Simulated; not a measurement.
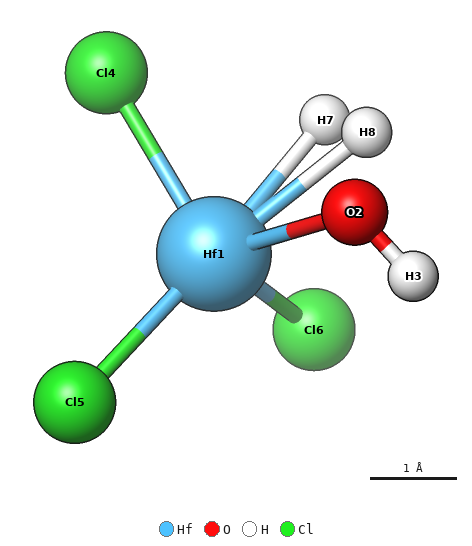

Figure 1. The structure as given in the input (ball-and-stick view, seen at a tilt; atoms are numbered from 1 in the order of the input). Sticks mark near contacts. Bond lengths as drawn: Cl–Hf 2.52 Å, Hf–O 2.42 Å, H–Hf 2.15 to 2.29 Å and H–O 1.01 Å.

**Geometry relaxation of HfH3Cl3O (part 1 of 2)**

The run: geometry relaxation of HfH3Cl3O. Method and program: RKS PBE0-D4/def2-SVP.

The input holds or restrains some coordinates. It belongs to a series of runs on one base structure; here: pulled along the bonds that form and break, towards end B. Figures and captions count atoms from 1; the log counts them from 0 in places.

Input
```yaml
crystal:
  periodic: [false, false, false]
  atoms:
    - { symbol: Hf, position_ang: [0.0, 0.0, 0.0] }
    - { symbol: O, position_ang: [0.0, 0.0, 2.42] }
    - { symbol: H, position_ang: [-0.9095, -0.2814, 2.7571] }
    - { symbol: Cl, position_ang: [2.3764, 0.0, -0.8392] }
    - { symbol: Cl, position_ang: [-1.1869, 2.0563, -0.8392] }
    - { symbol: Cl, position_ang: [-1.1869, -2.0563, -0.8392] }
    - { symbol: H, position_ang: [1.1221, -1.704, 0.6779] }
    - { symbol: H, position_ang: [0.8445, -1.2825, 1.7004] }
basis:
  gaussian: { orbitals: def2-SVP }
hamiltonian:
  xc: pbe0
  dispersion: d4
relax:
  f_tol: 0.15
  max_steps: 25
  restrain:
    - { distance: [0, 6], at: 1.85, k: 30.0 }
    - { distance: [7, 1], at: 1.01, k: 30.0 }
    - { distance: [0, 1], at: 3.27, k: 30.0 }
    - { distance: [7, 6], at: 1.86, k: 30.0 }
```

Machine: 2 threads of Intel Xeon (Granite Rapids), 32 GiB of memory available, shared host.

Run as:
```bash
dft run input.yaml --threads 2 --pin off --max-ram 3072MiB --backend cpu --events-out ev --progress --plain --runs-dir out
```

Log
```
The last accepted step is kept in [file] (removed where the run ends without a failure and the disk answers)
Engine: dft, x86_64-unknown-linux-gnu
Functional definition: PBE0
  parameter a = 0.25
  parameter kappa = 0.804
  parameter beta = 0.06672455060314922
  exchange = (1 - a)*pbe_x(kappa = kappa, mu = beta*pi^2/3) + a*exact_x
  correlation = pbe_c(beta = beta)
1169 factors; integrals over basis functions are off by at most 2.8e-4 eV
mean field evaluation 1: about -40939.3588 eV, gradient 5.6e1 eV
mean field evaluation 2: about -40758.0408 eV, gradient 2.5e2 eV
mean field evaluation 4: about -40946.1448 eV, gradient 1.3e1 eV
mean field evaluation 8: about -40946.6167 eV, gradient 3.2e-1 eV
mean field evaluation 16: about -40946.6170 eV, gradient 3.3e-5 eV
mean field -40946.61704995 eV, -1504.7604219719 hartree, gradient 3.3e-5 eV, S^2 0.000000; 0 other end points of the search recorded, 0 dependent functions left out
the calculation of the forces begins
reference -40946.61711091 eV, -1504.7604242122 hartree; 37, 37 occupied and 78, 78 virtual orbitals, 1169 factors
relax step   1: F+E_penalty+E_count = -40946.80798809 eV  Δ(F+E_penalty+E_count) = +0.000e0 eV  max|allowed force component| = 3.109e0 eV/Å  E_restraint = 27.01232308 eV  max|allowed force component, restraints' pulls added| = 2.532e1 eV/Å  Δτ_max = 0.0000 Å  (29 SCF iters, accepted)
  distance Hf 0 - H 6 = 2.1499 Å
  distance H 7 - O 1 = 1.6958 Å
  distance Hf 0 - O 1 = 2.4200 Å
  distance H 7 - H 6 = 1.1403 Å
these checks for a lower state are left out or cut short: starts, cluster_reference, orbital_swaps, neighbouring_geometries, increment
1169 factors; integrals over basis functions are off by at most 5.8e-4 eV
mean field -40945.97739352 eV, -1504.7369150317 hartree, gradient 1.4e-5 eV, S^2 0.000000; 0 other end points of the search recorded, 0 dependent functions left out
[... from here on the field's lines of each further geometry are left out, up to the last ...]
relax step   2: F+E_penalty+E_count = -40946.16600952 eV  Δ(F+E_penalty+E_count) = +6.420e-1 eV  max|allowed force component| = 3.261e0 eV/Å  E_restraint = 13.03409822 eV  max|allowed force component, restraints' pulls added| = 1.776e1 eV/Å  Δτ_max = 0.1950 Å  (39 SCF iters, accepted)
relax step   3: F+E_penalty+E_count = -40946.36453948 eV  Δ(F+E_penalty+E_count) = -1.985e-1 eV  max|allowed force component| = 3.318e0 eV/Å  E_restraint = 4.54615126 eV  max|allowed force component, restraints' pulls added| = 1.057e1 eV/Å  Δτ_max = 0.1949 Å  (39 SCF iters, accepted)
relax step   4: F+E_penalty+E_count = -40946.98384656 eV  Δ(F+E_penalty+E_count) = -6.193e-1 eV  max|allowed force component| = 1.807e0 eV/Å  E_restraint = 0.67991838 eV  max|allowed force component, restraints' pulls added| = 4.401e0 eV/Å  Δτ_max = 0.1946 Å  (38 SCF iters, accepted)
relax step   5: F+E_penalty+E_count = -40947.69182665 eV  Δ(F+E_penalty+E_count) = -7.080e-1 eV  max|allowed force component| = 1.297e0 eV/Å  E_restraint = 0.04707473 eV  max|allowed force component, restraints' pulls added| = 1.297e0 eV/Å  Δτ_max = 0.1935 Å  (35 SCF iters, accepted)
relax step   6: F+E_penalty+E_count = -40948.11974595 eV  Δ(F+E_penalty+E_count) = -4.279e-1 eV  max|allowed force component| = 9.549e-1 eV/Å  E_restraint = 0.00924242 eV  max|allowed force component, restraints' pulls added| = 5.103e-1 eV/Å  Δτ_max = 0.1945 Å  (36 SCF iters, accepted)
relax step   7: F+E_penalty+E_count = -40948.39225375 eV  Δ(F+E_penalty+E_count) = -2.725e-1 eV  max|allowed force component| = 1.062e0 eV/Å  E_restraint = 0.00790412 eV  max|allowed force component, restraints' pulls added| = 6.644e-1 eV/Å  Δτ_max = 0.1961 Å  (36 SCF iters, accepted)
relax step   8: F+E_penalty+E_count = -40948.54712416 eV  Δ(F+E_penalty+E_count) = -1.549e-1 eV  max|allowed force component| = 9.181e-1 eV/Å  E_restraint = 0.00921266 eV  max|allowed force component, restraints' pulls added| = 3.289e-1 eV/Å  Δτ_max = 0.1966 Å  (31 SCF iters, accepted)
relax step   9: F+E_penalty+E_count = -40948.59882613 eV  Δ(F+E_penalty+E_count) = -5.170e-2 eV  max|allowed force component| = 1.015e0 eV/Å  E_restraint = 0.01088258 eV  max|allowed force component, restraints' pulls added| = 4.750e-1 eV/Å  Δτ_max = 0.1923 Å  (31 SCF iters, accepted)
relax step  10: F+E_penalty+E_count = -40948.62629413 eV  Δ(F+E_penalty+E_count) = -2.747e-2 eV  max|allowed force component| = 6.811e-1 eV/Å  E_restraint = 0.01187787 eV  max|allowed force component, restraints' pulls added| = 6.611e-2 eV/Å  Δτ_max = 0.1999 Å  (31 SCF iters, accepted)
relax step  11: F+E_penalty+E_count = -40948.61151355 eV  Δ(F+E_penalty+E_count) = +1.478e-2 eV  max|allowed force component| = 1.448e0 eV/Å  E_restraint = 0.00630220 eV  max|allowed force component, restraints' pulls added| = 1.042e0 eV/Å  Δτ_max = 0.1941 Å  (30 SCF iters, rejected (line search))
relax step  12: F+E_penalty+E_count = -40948.63600741 eV  Δ(F+E_penalty+E_count) = -9.713e-3 eV  max|allowed force component| = 8.378e-1 eV/Å  E_restraint = 0.01083526 eV  max|allowed force component, restraints' pulls added| = 2.816e-1 eV/Å  Δτ_max = 0.0943 Å  (30 SCF iters, accepted)
relax step  13: F+E_penalty+E_count = -40948.65303090 eV  Δ(F+E_penalty+E_count) = -1.702e-2 eV  max|allowed force component| = 8.182e-1 eV/Å  E_restraint = 0.01029270 eV  max|allowed force component, restraints' pulls added| = 3.644e-1 eV/Å  Δτ_max = 0.0973 Å  (31 SCF iters, accepted)
relax step  14: F+E_penalty+E_count = -40948.67385704 eV  Δ(F+E_penalty+E_count) = -2.083e-2 eV  max|allowed force component| = 1.141e0 eV/Å  E_restraint = 0.00469925 eV  max|allowed force component, restraints' pulls added| = 8.405e-1 eV/Å  Δτ_max = 0.1478 Å  (30 SCF iters, accepted)
relax step  15: F+E_penalty+E_count = -40948.68010877 eV  Δ(F+E_penalty+E_count) = -6.252e-3 eV  max|allowed force component| = 1.782e0 eV/Å  E_restraint = 0.00601987 eV  max|allowed force component, restraints' pulls added| = 1.587e0 eV/Å  Δτ_max = 0.1950 Å  (36 SCF iters, accepted)
relax step  16: F+E_penalty+E_count = -40948.76061124 eV  Δ(F+E_penalty+E_count) = -8.050e-2 eV  max|allowed force component| = 8.122e-1 eV/Å  E_restraint = 0.01216174 eV  max|allowed force component, restraints' pulls added| = 1.010e-1 eV/Å  Δτ_max = 0.1996 Å  (31 SCF iters, accepted)
relax step  17: F+E_penalty+E_count = -40948.76715329 eV  Δ(F+E_penalty+E_count) = -6.542e-3 eV  max|allowed force component| = 9.869e-1 eV/Å  E_restraint = 0.01498574 eV  max|allowed force component, restraints' pulls added| = 7.641e-1 eV/Å  Δτ_max = 0.1950 Å  (30 SCF iters, accepted)
relax step  18: F+E_penalty+E_count = -40948.78251542 eV  Δ(F+E_penalty+E_count) = -1.536e-2 eV  max|allowed force component| = 8.636e-1 eV/Å  E_restraint = 0.01326009 eV  max|allowed force component, restraints' pulls added| = 4.242e-2 eV/Å  Δτ_max = 0.1217 Å  (30 SCF iters, accepted)
relax step  19: F+E_penalty+E_count = -40948.77034459 eV  Δ(F+E_penalty+E_count) = +1.217e-2 eV  max|allowed force component| = 9.092e-1 eV/Å  E_restraint = 0.01081319 eV  max|allowed force component, restraints' pulls added| = 7.382e-1 eV/Å  Δτ_max = 0.1634 Å  (31 SCF iters, rejected (line search))
relax step  20: F+E_penalty+E_count = -40948.78313634 eV  Δ(F+E_penalty+E_count) = -6.209e-4 eV  max|allowed force component| = 8.016e-1 eV/Å  E_restraint = 0.01269282 eV  max|allowed force component, restraints' pulls added| = 2.681e-1 eV/Å  Δτ_max = 0.0797 Å  (32 SCF iters, accepted)
the calculation of the forces begins
reference -40948.60113928 eV, -1504.8333359099 hartree; 37, 37 occupied and 78, 78 virtual orbitals, 1170 factors
relax step  21: F+E_penalty+E_count = -40948.78518261 eV  Δ(F+E_penalty+E_count) = -2.046e-3 eV  max|allowed force component| = 8.462e-1 eV/Å  E_restraint = 0.01365471 eV  max|allowed force component, restraints' pulls added| = 3.367e-2 eV/Å  Δτ_max = 0.0158 Å  (32 SCF iters, accepted)
```

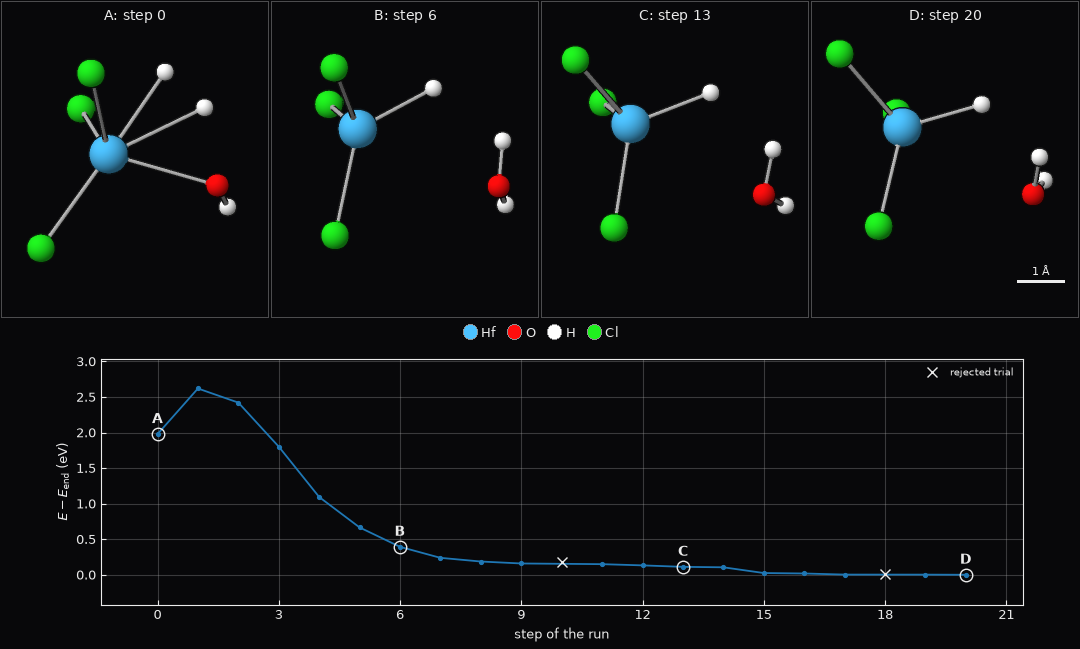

Figure 2. Frames of the restrained relaxation (ball-and-stick view, seen at a tilt) above the curves, on which the letters mark them (the first geometry is step 0 here and step 1 in the log).

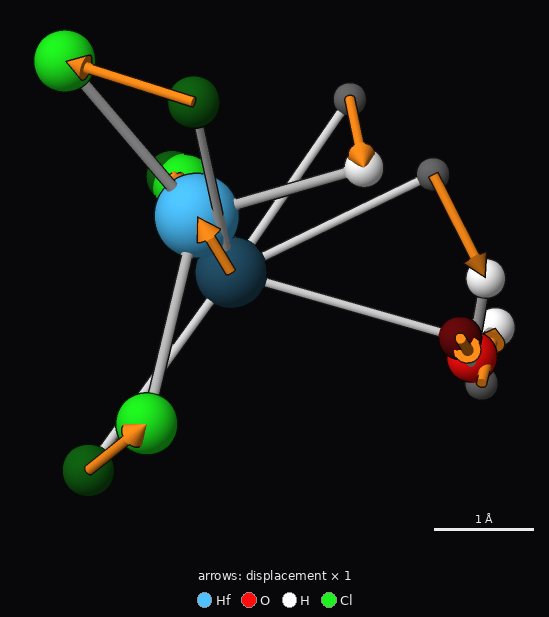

Figure 3. Start (faint) and end (solid) with the displacements as orange arrows, at true length (ball-and-stick view, seen at a tilt). The two geometries are laid on each other by the best rigid fit. After 20 geometry steps the energy has fallen by 1.977 eV. Largest force component: 3.1 eV/Å at the start, 0.85 eV/Å at the end. The line search rejected the trial steps at points 10, 18 (counted from 0) and went back. Cl4 moves most after the best rigid fit: 1.48 Å. Largest moves by element: Cl 1.48 Å, H 1.22 Å, O 0.71 Å, Hf 0.69 Å. Among the contacts that change: Hf1–O2 2.420 → 3.254 Å, Hf1–H8 2.291 → 3.017 Å, O2–H8 1.696 → 0.985 Å, Hf1–H7 2.150 → 1.847 Å. New bonds form: O2–H8 (1.70 → 0.99 Å). Bonds break: Hf1–H8 (2.29 → 3.02 Å), Hf1–O2 (2.42 → 3.25 Å). Among the angles that change: Cl5–Hf1–H7 176.6° → 109.6°, Cl4–Hf1–H7 67.2° → 102.7°, Cl6–Hf1–H7 72.8° → 107.6°. (Atoms are counted from 1 in the order of the input.)

```
  distance Hf 0 - H 6 = 1.8468 Å
  distance H 7 - O 1 = 0.9854 Å
  distance Hf 0 - O 1 = 3.2538 Å
  distance H 7 - H 6 = 1.8656 Å
1170 factors; integrals over basis functions are off by at most 9.5e-4 eV
mean field -40948.60108180 eV, -1504.8333337973 hartree, gradient 7.2e-6 eV, S^2 0.000000; 1 other end points of the search recorded, 0 dependent functions left out
the calculation of the forces begins
reference -40948.60113928 eV, -1504.8333359098 hartree; 37, 37 occupied and 78, 78 virtual orbitals, 1170 factors
Total energy: -40948.78524010 eV, -1504.8401014900 hartree
Atom 0 at     0.447950    -0.215379    -0.485583 Å, force    -0.103288    -0.039562     0.529812 eV/Å
Atom 1 at    -0.618471    -0.346188     2.585700 Å, force     0.846169    -0.148703    -0.521130 eV/Å
Atom 2 at    -1.090296    -1.177668     2.712432 Å, force     0.007562    -0.017861     0.000921 eV/Å
Atom 3 at     1.998969    -0.406135    -2.202508 Å, force    -0.001309    -0.000094     0.001420 eV/Å
Atom 4 at    -0.258641     1.998654    -0.348265 Å, force    -0.000443     0.001235    -0.000656 eV/Å
Atom 5 at    -1.189973    -1.863066    -0.735555 Å, force    -0.002672    -0.000735     0.002433 eV/Å
Atom 6 at     1.444465    -0.642650     1.009477 Å, force     0.052405     0.019368    -0.210763 eV/Å
Atom 7 at     0.325698    -0.615468     2.502102 Å, force    -0.798424     0.186352     0.197962 eV/Å
Dipole moment:     0.035599    -0.329274     0.183140 e Å
```

Trajectory as extended XYZ (Å, eV, eV/Å), 21 frames, from step=1 to step=21
```
8
Properties=species:S:1:pos:R:3:forces:R:3 step=1 energy=-40946.80799
Hf    0.0000    0.0000    0.0000    0.7356  -0.9632   1.5125
O     0.0000    0.0000    2.4200   -1.5030  -0.6968  -3.1089
H    -0.9095   -0.2814    2.7571    1.6640   0.4673  -0.5395
Cl    2.3764    0.0000   -0.8392   -2.2094   0.3956   0.4769
Cl   -1.1869    2.0563   -0.8392    1.0045  -1.7762   0.7510
Cl   -1.1869   -2.0563   -0.8392    0.8577   2.0941   0.6498
H     1.1221   -1.7040    0.6779   -0.6960   1.0411   3.0258
H     0.8445   -1.2825    1.7004    0.1467  -0.5620  -2.7676
8
Properties=species:S:1:pos:R:3:forces:R:3 step=2 energy=-40946.16601
Hf    0.0362   -0.0533   -0.1269    0.9120  -1.1430   1.4392
O     0.0492   -0.0869    2.5071   -0.2507  -1.2836  -3.2605
H    -0.9022   -0.2800    2.7554    1.4941  -0.1170  -0.3067
Cl    2.3611    0.0034   -0.8372   -1.5508   0.4972  -0.0622
Cl   -1.1778    2.0402   -0.8332    0.8902  -1.5615   0.6354
Cl   -1.1812   -2.0414   -0.8356    0.5087   1.5785   0.1787
H     1.1123   -1.6893    0.5800   -0.8218   1.1177   2.1590
H     0.7620   -1.1606    1.8282   -1.1817   0.9116  -0.7830
```

Timing: the PBE0-D4/def2-SVP relaxation behind this (8 atoms in its input) needed 62 s (wall time) on 2 threads of Intel Xeon 6975P-C (Granite Rapids). The machine was shared, so the time is rough. The program was a development build.
